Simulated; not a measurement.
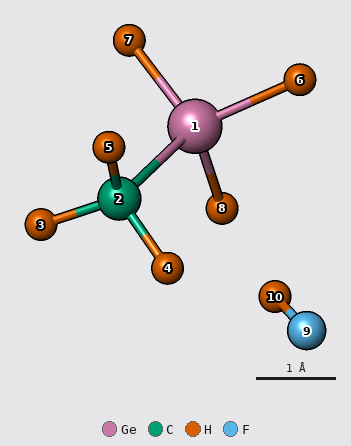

*The starting structure (ball-and-stick view, seen at a tilt; atoms are numbered from 1 in the order of the input). Sticks mark near contacts.*

Bond lengths as drawn: C–Ge 1.93 Å, C–H 1.11 Å, F–H 0.95 Å and Ge–H 1.54 to 1.57 Å.

**Nudged elastic band, with input and output: CH₇FGe**

System: CH₇FGe.
Method: RKS LDA/def2-SVP.

It belongs to a series of runs on one base structure; here: band between the two ends. Figures and captions count atoms from 1; the log counts them from 0 in places.

## The input
```yaml
crystal:
  periodic: [false, false, false]
  atoms:
    - { symbol: Ge, position_ang: [-0.05535, 0.189224, 0.265074] }
    - { symbol: C, position_ang: [-0.020346, 0.266968, 2.192497] }
    - { symbol: H, position_ang: [-1.047547, 0.216087, 2.605077] }
    - { symbol: H, position_ang: [0.560364, -0.616308, 2.527916] }
    - { symbol: H, position_ang: [0.465097, 1.198667, 2.543755] }
    - { symbol: H, position_ang: [1.338572, 0.389037, -0.358827] }
    - { symbol: H, position_ang: [-1.064097, 1.168957, -0.373182] }
    - { symbol: H, position_ang: [-0.54496, -1.24059, -0.154435] }
    - { symbol: F, position_ang: [1.177943, -2.36773, 1.235685] }
    - { symbol: H, position_ang: [0.436522, -2.124212, 0.693641] }
basis:
  gaussian: { orbitals: def2-SVP }
hamiltonian:
  xc: lda
neb:
  order_check: false
  images: 5
  f_tol: 0.03
  max_iterations: 60
  final_atoms:
    - { symbol: Ge, position_ang: [0.06813019, -0.47644792, -0.5952244] }
    - { symbol: C, position_ang: [0.16745176, -0.02986445, 2.79186634] }
    - { symbol: H, position_ang: [-0.90947415, 0.19551816, 2.9249904] }
    - { symbol: H, position_ang: [0.63590699, -0.18316883, 3.78342278] }
    - { symbol: H, position_ang: [0.6606413, 0.82660532, 2.28830792] }
    - { symbol: H, position_ang: [1.34010141, 0.37732502, -0.42545976] }
    - { symbol: H, position_ang: [-1.18369723, 0.18084136, 0.01881153] }
    - { symbol: H, position_ang: [-0.1564363, -0.90318981, -2.06168225] }
    - { symbol: F, position_ang: [0.34089516, -1.96172852, 0.27707769] }
    - { symbol: H, position_ang: [0.28267886, -0.94579033, 2.17509076] }
  initial_path:
    images:
      - { positions_ang: [[-0.05535, 0.189224, 0.265074], [-0.020346, 0.266968, 2.192497], [-1.047547, 0.216087, 2.605077], [0.560364, -0.616308, 2.527916], [0.465097, 1.198667, 2.543755], [1.338572, 0.389037, -0.358827], [-1.064097, 1.168957, -0.373182], [-0.54496, -1.24059, -0.154435], [1.177943, -2.36773, 1.235685], [0.436522, -2.124212, 0.693641]] }
      - { positions_ang: [[-0.04778529, 0.11539695, 0.17543712], [-0.00462762, 0.18826016, 2.22984318], [-1.01791927, 0.05043697, 2.63978599], [0.64464494, -0.63087395, 2.57658528], [0.39489702, 1.15369963, 2.57623518], [1.36406091, 0.25012888, -0.42515767], [-0.97362564, 1.18215187, -0.42703479], [-0.61616959, -1.26702932, -0.258457], [1.03302896, -2.15632174, 1.03959746], [0.46969358, -1.80574945, 1.05036626]] }
      - { positions_ang: [[-0.04022057, 0.0415699, 0.08580024], [0.01109075, 0.10955231, 2.26718936], [-0.98829153, -0.11521306, 2.67449499], [0.72892589, -0.6454399, 2.62525455], [0.32469703, 1.10873226, 2.60871536], [1.38954983, 0.11122076, -0.49148834], [-0.88315428, 1.19534674, -0.48088759], [-0.68737918, -1.29346863, -0.36247901], [0.88811491, -1.94491348, 0.84350992], [0.50286515, -1.48728689, 1.40709151]] }
      - { positions_ang: [[-0.03265586, -0.03225715, -0.00383664], [0.02680913, 0.03084447, 2.30453554], [-0.9586638, -0.28086309, 2.70920398], [0.81320683, -0.66000585, 2.67392383], [0.25449705, 1.06376489, 2.64119554], [1.41503874, -0.02768736, -0.55781901], [-0.79268292, 1.20854161, -0.53474038], [-0.75858877, -1.31990795, -0.46650101], [0.74320087, -1.73350523, 0.64742239], [0.53603673, -1.16882434, 1.76381677]] }
      - { positions_ang: [[0.00093949, -0.18032074, -0.20096589], [0.07369, 0.01060816, 2.46697914], [-0.94226725, -0.12206934, 2.78113279], [0.75410688, -0.50106018, 3.04375681], [0.38987847, 0.9847117, 2.52356633], [1.39005963, 0.10731677, -0.51369926], [-0.92302102, 0.86597486, -0.35022308], [-0.55787128, -1.1810019, -0.99822809], [0.60909897, -1.80957966, 0.52397415], [0.45158411, -1.09447967, 1.9009081]] }
      - { positions_ang: [[0.03453484, -0.32838433, -0.39809515], [0.12057088, -0.00962815, 2.62942274], [-0.9258707, 0.03672441, 2.8530616], [0.69500693, -0.3421145, 3.41358979], [0.52525988, 0.90565851, 2.40593713], [1.36508052, 0.24232089, -0.46957951], [-1.05335912, 0.52340811, -0.16570578], [-0.35715379, -1.04209586, -1.52995517], [0.47499707, -1.88565409, 0.40052592], [0.36713148, -1.020135, 2.03799943]] }
      - { positions_ang: [[0.06813019, -0.47644792, -0.5952244], [0.16745176, -0.02986445, 2.79186634], [-0.90947415, 0.19551816, 2.9249904], [0.63590699, -0.18316883, 3.78342278], [0.6606413, 0.82660532, 2.28830792], [1.34010141, 0.37732502, -0.42545976], [-1.18369723, 0.18084136, 0.01881153], [-0.1564363, -0.90318981, -2.06168225], [0.34089516, -1.96172852, 0.27707769], [0.28267886, -0.94579033, 2.17509076]] }
```

Launched with:
```bash
dft run input.yaml --threads 2 --pin off --max-ram 3072MiB --backend cpu --events-out ev --progress --plain --runs-dir out
```

## Output
```
Engine: dft, x86_64-unknown-linux-gnu
Functional definition: SPW92
  exchange = slater_x
  correlation = pw_c
1063 factors; their error is unknown
mean field evaluation 1: about -60252.4970 eV, gradient 6.3e1 eV
mean field evaluation 2: about -60238.5941 eV, gradient 9.5e1 eV
mean field evaluation 4: about -60260.7853 eV, gradient 3.8e0 eV
mean field evaluation 8: about -60260.8097 eV, gradient 2.4e-1 eV
mean field evaluation 16: about -60260.7563 eV, gradient 7.4e-5 eV
mean field -60260.75631835 eV, -2214.5419484916 hartree, gradient 1.6e-5 eV, S^2 0.000000; 0 other end points of the search recorded, 0 dependent functions left out
the calculation of the forces begins
reference -60260.75634905 eV, -2214.5419496199 hartree; 27, 27 occupied and 68, 68 virtual orbitals, 1063 factors
1063 factors; their error is unknown
mean field evaluation 32: about -60261.3149 eV, gradient 1.9e-4 eV
mean field -60261.31487286 eV, -2214.5624749912 hartree, gradient 3.9e-5 eV, S^2 0.000000; 0 other end points of the search recorded, 0 dependent functions left out
[... from here on the field's lines of each further geometry are left out, up to the last ...]
NEB iter   1: max|band force component| = 3.892e1 eV/Å  barrier→ = 4.7799 eV  barrier← = 5.3384 eV  Δτ_max = 0.2000 Å  (177 SCF iters)
NEB iter   2: max|band force component| = 2.029e0 eV/Å  barrier→ = 1.7500 eV  barrier← = 2.3086 eV  Δτ_max = 0.2000 Å  (166 SCF iters)
NEB iter   3: max|band force component| = 1.246e0 eV/Å  barrier→ = 1.3890 eV  barrier← = 1.9475 eV  Δτ_max = 0.2000 Å  (143 SCF iters)
NEB iter   4: max|band force component| = 1.096e0 eV/Å  barrier→ = 1.3225 eV  barrier← = 1.8811 eV  Δτ_max = 0.1997 Å  (133 SCF iters)
NEB iter   5: max|band force component| = 4.703e-1 eV/Å  barrier→ = 1.3465 eV  barrier← = 1.9050 eV  CI = image 3  Δτ_max = 0.1465 Å  (134 SCF iters)
NEB iter   6: max|band force component| = 4.627e-1 eV/Å  barrier→ = 1.3268 eV  barrier← = 1.8854 eV  CI = image 3  Δτ_max = 0.1106 Å  (140 SCF iters)
NEB iter   7: max|band force component| = 2.611e-1 eV/Å  barrier→ = 1.3245 eV  barrier← = 1.8831 eV  CI = image 3  Δτ_max = 0.0552 Å  (133 SCF iters)
NEB iter   8: max|band force component| = 2.224e-1 eV/Å  barrier→ = 1.3185 eV  barrier← = 1.8771 eV  CI = image 3  Δτ_max = 0.0231 Å  (136 SCF iters)
NEB iter   9: max|band force component| = 1.022e-1 eV/Å  barrier→ = 1.3151 eV  barrier← = 1.8737 eV  CI = image 3  Δτ_max = 0.0179 Å  (139 SCF iters)
NEB iter  10: max|band force component| = 6.314e-2 eV/Å  barrier→ = 1.3136 eV  barrier← = 1.8721 eV  CI = image 3  Δτ_max = 0.0113 Å  (132 SCF iters)
NEB iter  11: max|band force component| = 2.316e-2 eV/Å  barrier→ = 1.3131 eV  barrier← = 1.8716 eV  CI = image 3  Δτ_max = 0.0193 Å  (122 SCF iters)
NEB iter  12: max|band force component| = 4.119e-2 eV/Å  barrier→ = 1.3123 eV  barrier← = 1.8709 eV  CI = image 3  Δτ_max = 0.0096 Å  (30 SCF iters)
NEB iter  13: max|band force component| = 3.815e-2 eV/Å  barrier→ = 1.3120 eV  barrier← = 1.8706 eV  CI = image 3  Δτ_max = 0.0193 Å  (128 SCF iters)
NEB iter  14: max|band force component| = 5.343e-2 eV/Å  barrier→ = 1.3114 eV  barrier← = 1.8700 eV  CI = image 3  Δτ_max = 0.0193 Å  (131 SCF iters)
NEB iter  15: max|band force component| = 7.535e-2 eV/Å  barrier→ = 1.3109 eV  barrier← = 1.8695 eV  CI = image 3  Δτ_max = 0.0384 Å  (138 SCF iters)
NEB iter  16: max|band force component| = 8.555e-2 eV/Å  barrier→ = 1.3103 eV  barrier← = 1.8689 eV  CI = image 3  Δτ_max = 0.0768 Å  (137 SCF iters)
NEB iter  17: max|band force component| = 2.612e-2 eV/Å  barrier→ = 1.3101 eV  barrier← = 1.8686 eV  CI = image 3  Δτ_max = 0.0149 Å  (138 SCF iters)
NEB iter  18: max|band force component| = 3.238e-2 eV/Å  barrier→ = 1.3099 eV  barrier← = 1.8684 eV  CI = image 3  Δτ_max = 0.0495 Å  (30 SCF iters)
NEB iter  19: max|band force component| = 1.773e-2 eV/Å  barrier→ = 1.3097 eV  barrier← = 1.8683 eV  CI = image 3  Δτ_max = 0.0103 Å  (131 SCF iters)
the calculation of the forces begins
reference -60261.29331862 eV, -2214.5616828877 hartree; 27, 27 occupied and 68, 68 virtual orbitals, 1063 factors
1063 factors; their error is unknown
mean field -60259.44668804 eV, -2214.4938204654 hartree, gradient 1.3e-5 eV, S^2 0.000000; 1 other end points of the search recorded, 0 dependent functions left out
the calculation of the forces begins
reference -60259.44672004 eV, -2214.4938216413 hartree; 27, 27 occupied and 68, 68 virtual orbitals, 1063 factors
NEB iter  20: max|band force component| = 2.387e-2 eV/Å  barrier→ = 1.3096 eV  barrier← = 1.8682 eV  CI = image 3  Δτ_max = 0.0000 Å  (159 SCF iters)
```

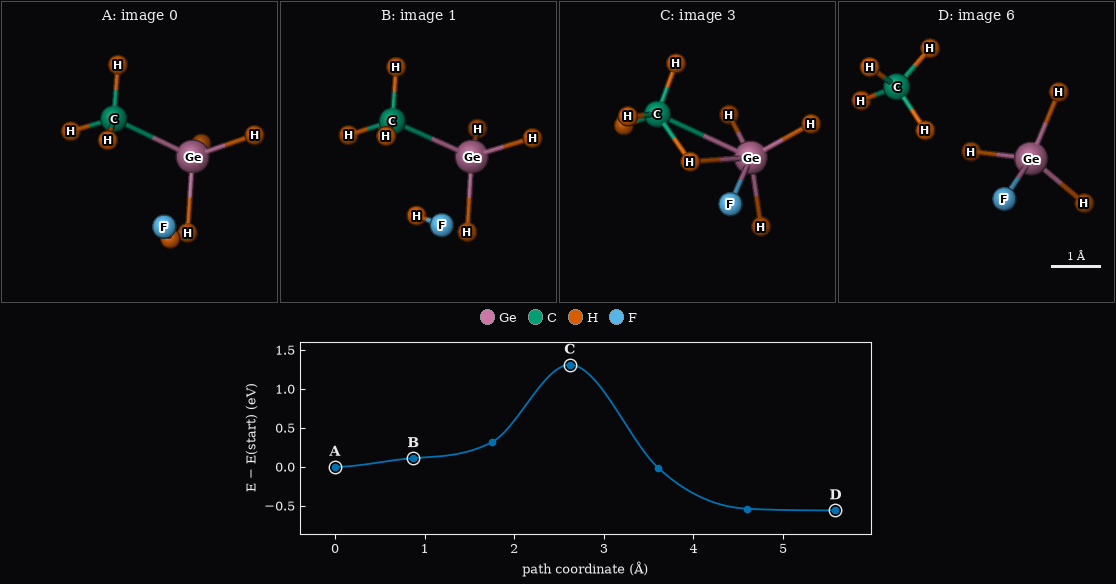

*Images of the last band (counted from 0; ball-and-stick, seen at a tilt) above the energy along the path; the line is a cubic interpolation that uses the forces.*

The highest image is number 3, 1.310 eV above the start and 1.868 eV above the end (the climbing image); the end lies 0.559 eV below the start. The path is 5.59 Å long. The band converged in 20 iterations.

```
Total energy: -60259.44672004 eV, -2214.4938216413 hartree
Atom 0 at     0.014296    -0.258038    -0.002467 Å, force    -0.004741     0.003140     0.000776 eV/Å
Atom 1 at     0.081657    -0.054075     2.267208 Å, force    -0.001174    -0.001008    -0.001176 eV/Å
Atom 2 at    -1.006405     0.031417     2.449833 Å, force    -0.000420    -0.000364     0.000584 eV/Å
Atom 3 at     0.529546    -0.565381     3.155255 Å, force    -0.001506    -0.000675     0.000199 eV/Å
Atom 4 at     0.548238     0.949276     2.216268 Å, force     0.000623    -0.000624    -0.000155 eV/Å
Atom 5 at     1.340031     0.225294    -0.617424 Å, force     0.001335    -0.000770    -0.001709 eV/Å
Atom 6 at    -0.899595     1.005282     0.146515 Å, force     0.001435     0.000784    -0.001795 eV/Å
Atom 7 at    -0.826586    -1.240451    -0.848415 Å, force    -0.000422     0.000763     0.002910 eV/Å
Atom 8 at     0.899016    -1.907594     0.775489 Å, force     0.006689    -0.006967    -0.004712 eV/Å
Atom 9 at     0.566000    -1.105630     1.634938 Å, force    -0.001819     0.005720     0.005078 eV/Å
Dipole moment:    -0.113401     0.291574     0.206131 e Å
this run last wrote the band of iteration 20 to [file]; this run last wrote the band within `neb.f_tol` of iteration 19 to [file]
```

## The last band as extended XYZ (Å, eV, eV/Å)
```
10
Properties=species:S:1:pos:R:3:forces:R:3 image=0 energy=-60260.75632
Ge   -0.0554    0.1892    0.2651    0.0021  -0.0063  -0.0053
C    -0.0203    0.2670    2.1925   -0.0058  -0.0064  -0.0078
H    -1.0475    0.2161    2.6051   -0.0153  -0.0008   0.0048
H     0.5604   -0.6163    2.5279    0.0094  -0.0053   0.0042
H     0.4651    1.1987    2.5438    0.0133   0.0128   0.0050
H     1.3386    0.3890   -0.3588   -0.0029  -0.0014   0.0019
H    -1.0641    1.1690   -0.3732   -0.0016   0.0015  -0.0010
H    -0.5450   -1.2406   -0.1544   -0.0035   0.0035  -0.0022
F     1.1779   -2.3677    1.2357    0.0017  -0.0037   0.0085
H     0.4365   -2.1242    0.6936    0.0027   0.0061  -0.0080
10
Properties=species:S:1:pos:R:3:forces:R:3 image=1 energy=-60260.64523
Ge   -0.0811    0.1658    0.1566   -0.0017   0.0218   0.0026
C    -0.0149    0.1487    2.1051    0.0013   0.0136  -0.0018
H    -1.0285    0.0144    2.5347    0.0044  -0.0084   0.0103
H     0.6736   -0.6253    2.5050    0.0201   0.0058  -0.0378
H     0.3784    1.1289    2.4444   -0.0127   0.0149   0.0166
H     1.3281    0.3287   -0.4396   -0.0001   0.0115   0.0062
H    -0.9821    1.3391   -0.2826   -0.0071   0.0112  -0.0275
H    -0.7044   -1.1473   -0.3750    0.0095   0.0020   0.0277
F     1.2423   -2.3522    1.1563    0.0185  -0.0205   0.0264
H     0.4348   -1.9206    1.3723   -0.0323  -0.0519  -0.0228
10
Properties=species:S:1:pos:R:3:forces:R:3 image=2 energy=-60260.44081
Ge   -0.0782   -0.0276    0.1190   -0.0781   0.1837   0.0986
C     0.0013    0.0431    2.1166   -0.0605   0.0730  -0.1222
H    -1.0475    0.0996    2.4701   -0.0327   0.0436   0.0175
H     0.5267   -0.6482    2.8235    0.0025  -0.0633  -0.2595
H     0.4855    1.0268    2.2870   -0.0572   0.0636   0.0590
H     1.3062    0.2157   -0.5139   -0.0374  -0.0004   0.0709
H    -0.9484    1.2341   -0.0661   -0.0460   0.1742  -0.1647
H    -0.8066   -1.1943   -0.5806    0.0127   0.0296   0.2189
F     1.0696   -2.1696    0.9591    0.1489  -0.1955   0.1464
H     0.7376   -1.4995    1.5626    0.1477  -0.3086  -0.0648
10
Properties=species:S:1:pos:R:3:forces:R:3 image=3 energy=-60259.44669
Ge    0.0143   -0.2580   -0.0025   -0.0047   0.0031   0.0008
C     0.0817   -0.0541    2.2672   -0.0012  -0.0010  -0.0012
H    -1.0064    0.0314    2.4498   -0.0004  -0.0004   0.0006
H     0.5295   -0.5654    3.1553   -0.0015  -0.0007   0.0002
H     0.5482    0.9493    2.2163    0.0006  -0.0006  -0.0002
H     1.3400    0.2253   -0.6174    0.0013  -0.0008  -0.0017
H    -0.8996    1.0053    0.1465    0.0014   0.0008  -0.0018
H    -0.8266   -1.2405   -0.8484   -0.0004   0.0008   0.0029
F     0.8990   -1.9076    0.7755    0.0067  -0.0070  -0.0047
H     0.5660   -1.1056    1.6349   -0.0018   0.0057   0.0051
10
Properties=species:S:1:pos:R:3:forces:R:3 image=4 energy=-60260.77238
Ge    0.0954   -0.4098   -0.3298    0.0648  -0.1806  -0.3872
C     0.1102   -0.0719    2.5509    0.0524   0.0085   0.3253
H    -0.9951    0.0014    2.5305    0.0411  -0.0182   0.1096
H     0.4656   -0.4106    3.5360   -0.0349   0.1874   0.4346
H     0.5520    0.9117    2.2941    0.0322  -0.0340   0.0818
H     1.3890    0.2666   -0.8024    0.0277   0.0202  -0.2563
H    -0.7981    0.6934    0.3068    0.1137  -0.3673   0.1791
H    -0.7949   -1.1935   -1.2928   -0.0119   0.0465  -0.4630
F     0.7575   -1.8281    0.5122   -0.1819   0.0886  -0.2962
H     0.4644   -0.8792    1.8717   -0.1031   0.2489   0.2723
10
Properties=species:S:1:pos:R:3:forces:R:3 image=5 energy=-60261.29328
Ge    0.1162   -0.4578   -0.6159    0.0015  -0.0064  -0.0314
C     0.1118   -0.0520    2.8048   -0.0079   0.0112   0.0146
H    -0.9897    0.0690    2.7766    0.0042   0.0099   0.0303
H     0.4338   -0.2633    3.8426    0.0050   0.0100   0.0274
H     0.5882    0.8870    2.4570    0.0055  -0.0009   0.0169
H     1.4213    0.2894   -0.9515    0.0019   0.0043  -0.0216
H    -0.8423    0.3916    0.2404   -0.0099  -0.0243  -0.0046
H    -0.5850   -1.0475   -1.8540    0.0119   0.0060  -0.0488
F     0.5875   -1.8438    0.3348   -0.0144  -0.0067  -0.0187
H     0.4045   -0.8926    2.1424    0.0022  -0.0032   0.0359
10
Properties=species:S:1:pos:R:3:forces:R:3 image=6 energy=-60261.31487
Ge    0.0681   -0.4764   -0.5952   -0.0043  -0.0140  -0.0091
C     0.1675   -0.0299    2.7919   -0.0165   0.0172  -0.0275
H    -0.9095    0.1955    2.9250    0.0123   0.0012   0.0014
H     0.6359   -0.1832    3.7834    0.0073  -0.0122  -0.0009
H     0.6606    0.8266    2.2883   -0.0061  -0.0023   0.0092
H     1.3401    0.3773   -0.4255    0.0003   0.0052   0.0033
H    -1.1837    0.1808    0.0188    0.0040  -0.0013  -0.0021
H    -0.1564   -0.9032   -2.0617    0.0025   0.0040   0.0100
F     0.3409   -1.9617    0.2771   -0.0035   0.0065  -0.0003
H     0.2827   -0.9458    2.1751    0.0039  -0.0042   0.0159
```

## Key numbers

- outcome: converged
- highest image above the start: 1.310 eV
- highest image above the end: 1.868 eV
- hardware: 2 threads of Intel Xeon (Sapphire Rapids), 32 GiB of memory available, shared host
- wall time: 71 s (CPU time 2.2 min)
- peak memory: 0.14 GiB

## Remarks

Whether the highest image is a saddle point, and of what order, was not checked.
